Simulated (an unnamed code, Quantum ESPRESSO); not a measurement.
**Computing U for Zr and Ta in Zr3TaO8 in the doped fluorite structure**

Linear response gives U from how a shell's filling answers a small shift of its potential. The runs below do this for Zr3TaO8 in the doped fluorite structure.

Method: functionals named at each step; plane waves, U on orthogonalised atomic orbitals unless named otherwise, collinear spin, no spin–orbit coupling, in Quantum ESPRESSO 7.5.

## 1. Set-up

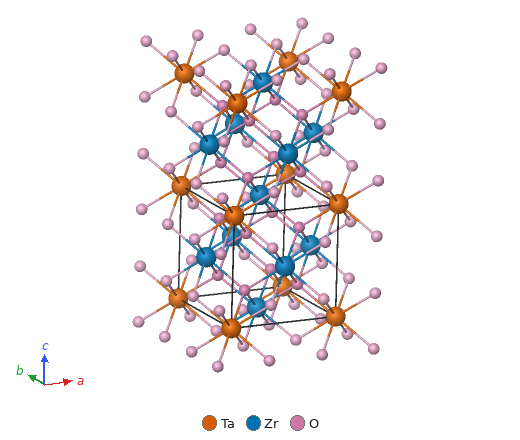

The starting structure, seen slightly off an axis (tantalum orange, zirconium blue, oxygen pink). 1×1×2 cells are drawn. Some periodic images of atoms are drawn too.

Structure file:

```cif
data_structure
_symmetry_space_group_name_H-M 'Pm-3m'
_symmetry_Int_Tables_number 221
_cell_length_a 5.0380
_cell_length_b 5.0380
_cell_length_c 5.0380
_cell_angle_alpha 90.000
_cell_angle_beta 90.000
_cell_angle_gamma 90.000
_cell_volume 127.87
loop_
_atom_site_label
_atom_site_type_symbol
_atom_site_symmetry_multiplicity
_atom_site_Wyckoff_symbol
_atom_site_fract_x
_atom_site_fract_y
_atom_site_fract_z
_atom_site_occupancy
Ta1 Ta 1 a 0.00000 0.00000 0.00000 1
Zr1 Zr 3 c 0.00000 0.50000 0.50000 1
O1 O 8 g 0.24729 0.24729 0.24729 1
```

This cell was built for the study (doped fluorite prototype, lattice typed by the model), not taken from an experiment.

The cell was relaxed beforehand in the unnamed code under PBEsol, from parallel moments.

## 2. The reference order

The response depends on the magnetic state, so a state is chosen first, with a typed U.

One start converged, under PBEsol with U = 2.7 eV on Zr d and U = 2.7 eV on Ta d, ortho-atomic projectors, Quantum ESPRESSO with GBRV potentials.

pw.in reads:

```
&control
  calculation = 'scf'
  prefix = 'pw'
  outdir = './tmp/'
  pseudo_dir = './pseudo/'
  verbosity = 'low'
/
&system
  ibrav = 0
  nat = 12
  ntyp = 3
  ecutwfc = 45
  ecutrho = 360
  nbnd = 58
  occupations = 'smearing'
  smearing = 'fd'
  degauss = 0.00367493
  nspin = 2
  starting_magnetization(2) = 0.0769
/
&electrons
  conv_thr = 3.0e-08
  electron_maxstep = 120
  mixing_beta = 0.3
  mixing_mode = 'plain'
/
ATOMIC_SPECIES
  Zr 91.2240 Zr.upf
  Ta 180.9479 Ta.upf
  O 15.9990 O.upf
CELL_PARAMETERS angstrom
  5.03797376 0.00000000 0.00000000
  0.00000000 5.03797376 0.00000000
  0.00000000 0.00000000 5.03797376
ATOMIC_POSITIONS crystal
  Zr 0.00000000 0.50000000 0.50000000
  Zr 0.50000000 0.00000000 0.50000000
  Zr 0.50000000 0.50000000 0.00000000
  Ta 0.00000000 0.00000000 0.00000000
  O 0.24729409 0.24729409 0.24729409
  O 0.75270591 0.75270591 0.24729409
  O 0.75270591 0.24729409 0.75270591
  O 0.24729409 0.75270591 0.75270591
  O 0.24729409 0.24729409 0.75270591
  O 0.75270591 0.75270591 0.75270591
  O 0.24729409 0.75270591 0.24729409
  O 0.75270591 0.24729409 0.24729409
K_POINTS automatic
  4 4 4 0 0 0
HUBBARD {ortho-atomic}
U Zr-4d 2.7
U Ta-5d 2.7
```

The run is started by

```sh
$ OMP_NUM_THREADS=1 mpirun -n 16 pw.x -nk 16 -in pw.in > pw.out
```

Log:

```text
Program PWSCF v.7.5 starts
[...]
unit-cell volume          =     862.9076 (a.u.)^3
     number of atoms/cell      =           12
[...]
number of electrons       =        97.00
     number of Kohn-Sham states=           58
     kinetic-energy cutoff     =      45.0000  Ry
     charge density cutoff     =     360.0000  Ry
     scf convergence threshold =      3.0E-08
[...]
Exchange-correlation= SLA  PW   PSX  PSC
[...]
Hubbard projectors: ortho-atomic
     Hubbard parameters of DFT+U (Dudarev formulation) in eV:
[...]
atomic species   magnetization
[...]
48 Sym. Ops., with inversion, found
[...]
number of k points=    10  Fermi-Dirac smearing, width (Ry)=  0.0037
[...]
Number of occupied Hubbard levels =    9.0000
     Atomic wfc used for Hubbard projectors are orthogonalized
[...]
iteration #  1     ecut=    45.00 Ry     beta= 0.30
[...]
Number of occupied Hubbard levels =    6.0966
[...]
total energy              =    -697.25454772 Ry
     estimated scf accuracy    <       4.54083056 Ry
     total magnetization       =     0.96 Bohr mag/cell
     absolute magnetization    =     1.08 Bohr mag/cell
     iteration #  2     ecut=    45.00 Ry     beta= 0.30
[...]
total energy              =    -697.83474866 Ry
     estimated scf accuracy    <       0.25805009 Ry
[...]
------ SPIN DOWN ----------
[...]
k = 0.0000 0.0000-0.5000 (  4436 PWs)   bands (ev):
[...]
k = 0.0000 0.2500 0.2500 (  4396 PWs)   bands (ev):
[...]
k = 0.0000 0.2500-0.5000 (  4396 PWs)   bands (ev):
[...]
k = 0.0000-0.5000-0.5000 (  4388 PWs)   bands (ev):
[...]
k = 0.2500 0.2500 0.2500 (  4401 PWs)   bands (ev):
[...]
k = 0.2500 0.2500-0.5000 (  4404 PWs)   bands (ev):
[...]
k = 0.2500-0.5000-0.5000 (  4428 PWs)   bands (ev):
[...]
19.3473  19.3498
          k =-0.5000-0.5000-0.5000 (  4416 PWs)   bands (ev):
[...]
10.9903  10.9903  10.9903  11.0819  11.0819  11.0819  11.2425  11.2425
    17.4585  17.4585  17.4585  17.5878  17.5878  17.5878  17.6783  17.6783
    19.3236  19.3236
     the Fermi energy is    15.9527 ev
!    total energy              =    -697.94924436 Ry
     estimated scf accuracy    <          7.9E-09 Ry
     smearing contrib. (-TS)   =      -0.00168882 Ry
     internal energy E=F+TS    =    -697.94755555 Ry
     The total energy is F=E-TS. E is the sum of the following terms:
     one-electron contribution =     -95.40313997 Ry
     hartree contribution      =     109.99033193 Ry
     xc contribution           =    -153.51503557 Ry
     ewald contribution        =    -559.67535144 Ry
     Hubbard energy            =       0.65563950 Ry
     total magnetization       =     1.00 Bohr mag/cell
     absolute magnetization    =     1.14 Bohr mag/cell
     convergence has been achieved in  12 iterations
=------------------------------------------------------------------------------=
   JOB DONE.
=------------------------------------------------------------------------------=
```

Wall time 60 s (16 MPI ranks of Arm Neoverse N1, shared host); peak memory 2.6 GiB; 14 min of CPU time.

Spin moment in the sphere by atom:

| atom | spin moment in the sphere (μB) |
| --- | --- |
| Ta1 | 0.485 |
| Zr2 | 0.015 |
| Zr3 | 0.015 |
| Zr4 | 0.015 |
| O5 | -0.005 |
| O6 | -0.005 |
| O7 | -0.005 |
| O8 | -0.005 |
| O9 | -0.005 |
| O10 | -0.005 |
| O11 | -0.005 |
| O12 | -0.005 |

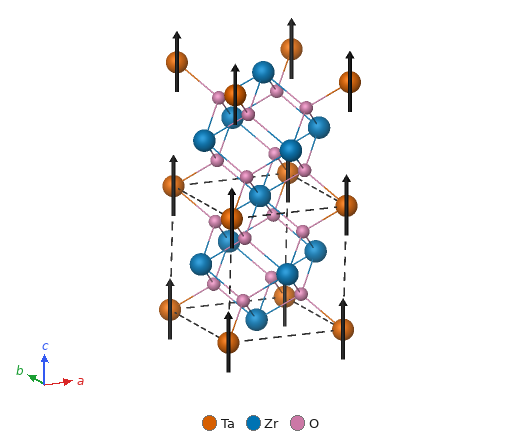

Spin moment in the sphere as arrows, the longest 0.485 μB. Up and down stand for the sign. Arrows give size and sign along the axis of quantisation, drawn up and down the page. 1×1×2 cells are drawn. Some periodic images of atoms are drawn too.

## 3. Reference state for the response (PBEsol, q = 0 alone, QE, GBRV)

The response needs a tightly converged ground state with the Hubbard machinery on and a vanishing or chosen U.

The potential files are GBRV's for PBEsol; pw.x takes the functional from them.

Edit pw.in of step 2 so:

```diff
@@ -14,2 +14,3 @@
   nbnd = 58
+  force_symmorphic = .true.
   occupations = 'smearing'
@@ -18,6 +19,6 @@
   nspin = 2
-  starting_magnetization(2) = 0.0769
+  starting_magnetization(2) = 0.0385
 /
 &electrons
-  conv_thr = 3.0e-08
+  conv_thr = 3.0e-11
   electron_maxstep = 120
@@ -50,3 +51,3 @@
 HUBBARD {ortho-atomic}
-U Zr-4d 2.7
-U Ta-5d 2.7
+U Zr-4d 1e-08
+U Ta-5d 1e-08
```

Log:

```text
[banner, memory and clock lines left out]
Program PWSCF v.7.5 starts
[...]
unit-cell volume          =     862.9076 (a.u.)^3
     number of atoms/cell      =           12
[...]
number of electrons       =        97.00
     number of Kohn-Sham states=           58
     kinetic-energy cutoff     =      45.0000  Ry
     charge density cutoff     =     360.0000  Ry
     scf convergence threshold =      3.0E-11
[...]
Exchange-correlation= SLA  PW   PSX  PSC
[...]
Hubbard projectors: ortho-atomic
     Hubbard parameters of DFT+U (Dudarev formulation) in eV:
[...]
atomic species   magnetization
[...]
48 Sym. Ops., with inversion, found
[...]
number of k points=    10  Fermi-Dirac smearing, width (Ry)=  0.0037
[...]
Number of occupied Hubbard levels =    9.0000
     Atomic wfc used for Hubbard projectors are orthogonalized
[...]
iteration #  1     ecut=    45.00 Ry     beta= 0.30
[...]
Number of occupied Hubbard levels =    6.4622
[...]
total energy              =    -697.85116252 Ry
     estimated scf accuracy    <       4.35190149 Ry
     total magnetization       =     0.11 Bohr mag/cell
     absolute magnetization    =     0.12 Bohr mag/cell
     iteration #  2     ecut=    45.00 Ry     beta= 0.30
[...]
total energy              =    -698.54195049 Ry
     estimated scf accuracy    <       0.25926768 Ry
[...]
k = 0.2500-0.5000-0.5000 (  4428 PWs)   bands (ev):
[...]
k =-0.5000-0.5000-0.5000 (  4416 PWs)   bands (ev):
[...]
------ SPIN DOWN ----------
[...]
k = 0.0000 0.0000-0.5000 (  4436 PWs)   bands (ev):
[...]
k = 0.0000 0.2500 0.2500 (  4396 PWs)   bands (ev):
[...]
k = 0.0000 0.2500-0.5000 (  4396 PWs)   bands (ev):
[...]
k = 0.0000-0.5000-0.5000 (  4388 PWs)   bands (ev):
[...]
k = 0.2500 0.2500 0.2500 (  4401 PWs)   bands (ev):
[...]
k = 0.2500 0.2500-0.5000 (  4404 PWs)   bands (ev):
[...]
k = 0.2500-0.5000-0.5000 (  4428 PWs)   bands (ev):
[...]
18.9590  18.9594
          k =-0.5000-0.5000-0.5000 (  4416 PWs)   bands (ev):
[...]
10.8068  10.8068  10.8068  10.9079  10.9079  10.9079  11.0815  11.0815
    16.5770  16.5770  16.6561  16.6561  16.6561  16.8441  16.8441  16.8441
    18.9109  18.9111
     the Fermi energy is    16.0250 ev
!    total energy              =    -698.62181109 Ry
     estimated scf accuracy    <          1.5E-12 Ry
     smearing contrib. (-TS)   =      -0.00179723 Ry
     internal energy E=F+TS    =    -698.62001386 Ry
     The total energy is F=E-TS. E is the sum of the following terms:
     one-electron contribution =     -95.25448853 Ry
     hartree contribution      =     109.72974856 Ry
     xc contribution           =    -153.41992245 Ry
     ewald contribution        =    -559.67535144 Ry
     Hubbard energy            =       0.00000000 Ry
     total magnetization       =     0.93 Bohr mag/cell
     absolute magnetization    =     1.01 Bohr mag/cell
     convergence has been achieved in  19 iterations
```

Run time: 83 s. Hardware: 16 MPI ranks; peak memory 2.7 GiB; 20 min of CPU time.

Numbers from this step:

```
magnetization  : 0.93 μB
final state    : ferromagnetic
largest moment : 0.405 μB
```

## 4. PBEsol, q = 0 alone, QE, GBRV

The cheapest recipe shifts the site in the one cell. hp.x does this by perturbation theory on a saved ground state with a vanishing U.

hp.in reads:

```
&inputhp
  prefix = 'pw'
  outdir = './tmp/'
  nq1 = 1, nq2 = 1, nq3 = 1
  conv_thr_chi = 1.0e-06
  iverbosity = 2
/
```

The run is started by

```sh
$ OMP_NUM_THREADS=1 mpirun -n 16 hp.x -nk 16 -in hp.in > hp.out
```

Log:

```text
[banner, memory and clock lines left out]
Program HP v.7.5 starts
[...]
Calculation of Hubbard parameters using the HP code based on DFPT
[...]
Exchange-correlation= PBESOL
[...]
unit-cell volume          =      862.9076 (a.u.)^3
     number of atoms/cell      =            12
[...]
Input Hubbard parameters (in eV):
[...]
The grid of q-points ( 1, 1, 1)  (  1 q-points ) :
[...]
Calculation for q #   1 = (   0.0000000   0.0000000   0.0000000 )
[...]
unit-cell volume          =     862.9076 (a.u.)^3
     number of atoms/cell      =           12
[...]
number of electrons       =        97.00
     number of Kohn-Sham states=           58
     kinetic-energy cutoff     =      45.0000  Ry
     charge density cutoff     =     360.0000  Ry
     Exchange-correlation= PBESOL
[...]
Hubbard projectors: ortho-atomic
     Hubbard parameters of DFT+U (Dudarev formulation) in eV:
[...]
atomic species   magnetization
[...]
16 Sym. Ops., with inversion, found
[...]
number of k points=    18  Fermi-Dirac smearing, width (Ry)=  0.0037
[...]
Number of occupied Hubbard levels =    9.5972
     Atomic wfc used for Hubbard projectors are orthogonalized
[...]
G cutoff =  826.5180  (  99705 G-vectors)     FFT grid: ( 60, 60, 60)
     G cutoff =  413.2590  (  35273 G-vectors)  smooth grid: ( 45, 45, 45)
[...]
Atomic wfc used for the projector on the Hubbard manifold are orthogonalized
[...]
atom #  4   q point #   1   iter #   1
[...]
chi:   1   0.0806106472
      chi:   2   0.0806106472
      chi:   3   0.0806106472
      chi:   4  -0.5043497932
[...]
atom #  4   q point #   1   iter #   2
[...]
chi:   1  -0.0233990315   residue:    0.1040096787
      chi:   2  -0.0233990315   residue:    0.1040096787
      chi:   3  -0.0233990315   residue:    0.1040096787
      chi:   4  -0.0766369831   residue:    0.4277128100
[...]
atom #  4   q point #   1   iter #   3
[...]
chi:   1   0.0184845179   residue:    0.0418835494
      chi:   2   0.0184845179   residue:    0.0418835494
[...]
atom #  4   q point #   1   iter #   4
[...]
atom #  4   q point #   1   iter #   5
[...]
atom #  4   q point #   1   iter #   6
[...]
atom #  4   q point #   1   iter #   7
[...]
atom #  4   q point #   1   iter #   8
[...]
atom #  4   q point #   1   iter #   9
[...]
atom #  4   q point #   1   iter #  10
[...]
chi:   2   0.0179465013   residue:    0.0000007599
      chi:   3   0.0179465013   residue:    0.0000007599
      chi:   4  -0.2007832693   residue:    0.0000003733
[...]
CONVERGENCE HAS BEEN REACHED
[...]
q #   1 =  0.000000000   0.000000000   0.000000000
     Post-processing calculation of Hubbard parameters ...
[...]
```

Run time: 13 min. Hardware: 16 MPI ranks; peak memory 4.2 GiB.

Site by site:

| site | electrons | χ₀ (1/eV) | χ (1/eV) | U (eV) |
| --- | --- | --- | --- | --- |
| Zr (site 1 of hp.x) | 2.168 | -0.3800 | -0.1807 | 2.86 |
| Zr (site 2 of hp.x) | 2.168 | -0.3800 | -0.1807 | 2.86 |
| Zr (site 3 of hp.x) | 2.168 | -0.3800 | -0.1807 | 2.86 |
| Ta (site 4 of hp.x) | 3.092 | -0.5043 | -0.2008 | 2.91 |

For Zr the on-site elements alone give 1/χ₀ − 1/χ = 2.90 eV, and the program reports 2.86 eV from the full matrices.

U on Zr is 2.86 eV. All images of the site are shifted together here, so the value is not converged.

The response is measured on a state that is ferromagnetic, 0.4 μB.

## 5. SCF at the computed U (PBEsol+U (2.86/2.91 eV, computed), QE, GBRV)

A last run at the computed value shows what it does to the state.

Edit pw.in of step 3 so:

```diff
@@ -14,3 +14,2 @@
   nbnd = 58
-  force_symmorphic = .true.
   occupations = 'smearing'
@@ -22,3 +21,3 @@
 &electrons
-  conv_thr = 3.0e-11
+  conv_thr = 3.0e-08
   electron_maxstep = 120
@@ -51,3 +50,3 @@
 HUBBARD {ortho-atomic}
-U Zr-4d 1e-08
-U Ta-5d 1e-08
+U Zr-4d 2.86
+U Ta-5d 2.91
```

The run is started by

```sh
$ OMP_NUM_THREADS=1 mpirun -n 16 pw.x -nk 16 -in pw.in > pw.out
```

Log:

```text
[banner, memory and clock lines left out]
Program PWSCF v.7.5 starts
[...]
unit-cell volume          =     862.9076 (a.u.)^3
     number of atoms/cell      =           12
[...]
number of electrons       =        97.00
     number of Kohn-Sham states=           58
     kinetic-energy cutoff     =      45.0000  Ry
     charge density cutoff     =     360.0000  Ry
[...]
The total energy is F=E-TS. E is the sum of the following terms:
     one-electron contribution =     -95.40988922 Ry
     hartree contribution      =     110.00483104 Ry
     xc contribution           =    -153.52069597 Ry
     ewald contribution        =    -559.67535144 Ry
     Hubbard energy            =       0.69581354 Ry
     total magnetization       =     1.00 Bohr mag/cell
     absolute magnetization    =     1.15 Bohr mag/cell
     convergence has been achieved in  13 iterations
[key lines of the parts left out:]
!    total energy              =    -697.90698535 Ry
the Fermi energy is    15.9331 ev
```

Elapsed: 60 s, on 16 MPI ranks; peak memory 2.7 GiB.

Read from the output:

```yaml
magnetization: 1 μB
final_state: ferromagnetic
largest_moment: 0.488 μB
```

## 6. Reference state for the response (PBEsol, q-mesh 2×2×2, with V, QE, GBRV)

The response needs a tightly converged ground state with the Hubbard machinery on and a vanishing or chosen U.

Edit pw.in of step 5 so:

```diff
@@ -14,2 +14,3 @@
   nbnd = 58
+  force_symmorphic = .true.
   occupations = 'smearing'
@@ -21,3 +22,3 @@
 &electrons
-  conv_thr = 3.0e-08
+  conv_thr = 3.0e-11
   electron_maxstep = 120
@@ -50,3 +51,13 @@
 HUBBARD {ortho-atomic}
-U Zr-4d 2.86
-U Ta-5d 2.91
+V Zr-4d Zr-4d 1 1 1e-08
+V Zr-4d Zr-4d 2 2 1e-08
+V Zr-4d Zr-4d 3 3 1e-08
+V Ta-5d Ta-5d 4 4 1e-08
+V O-2p O-2p 5 5 1e-08
+V O-2p O-2p 6 6 1e-08
+V O-2p O-2p 7 7 1e-08
+V O-2p O-2p 8 8 1e-08
+V O-2p O-2p 9 9 1e-08
+V O-2p O-2p 10 10 1e-08
+V O-2p O-2p 11 11 1e-08
+V O-2p O-2p 12 12 1e-08
```

Log:

```text
[banner, memory and clock lines left out]
Program PWSCF v.7.5 starts
[...]
unit-cell volume          =     862.9076 (a.u.)^3
     number of atoms/cell      =           12
[...]
number of electrons       =        97.00
     number of Kohn-Sham states=           58
     kinetic-energy cutoff     =      45.0000  Ry
     charge density cutoff     =     360.0000  Ry
     scf convergence threshold =      3.0E-11
[...]
estimated scf accuracy    <          1.5E-12 Ry
[...]
one-electron contribution =     -95.25448857 Ry
     hartree contribution      =     109.72974860 Ry
     xc contribution           =    -153.41992247 Ry
     ewald contribution        =    -559.67535144 Ry
     Hubbard energy            =       0.00000001 Ry
     total magnetization       =     0.93 Bohr mag/cell
     absolute magnetization    =     1.01 Bohr mag/cell
     convergence has been achieved in  19 iterations
[...]
[key lines of the parts left out:]
!    total energy              =    -698.62181109 Ry
```

It took 89 s on 16 MPI ranks; peak memory 2.7 GiB.

Read from the output:

- magnetization: 0.93 μB
- final state: ferromagnetic
- largest moment: 0.405 μB

(Continued in part 2 of 2.)

[Logs and program files are shortened in this print: banners, set-up blocks, solver, clock and traceback lines can be left out without a mark of their own.]

[Logs are printed without paths, hosts, clocks, repeated set-up lines and the standing remarks that a program may print on its own settings, such as how far it seeks lower states.]

[Hosts, paths, dates, database ids (printed as entryN), source tags and the programs' standing remarks are cut or masked in the printed files.]

[Where a cell is said to come from a database of computed structures, the database is the Materials Project.]
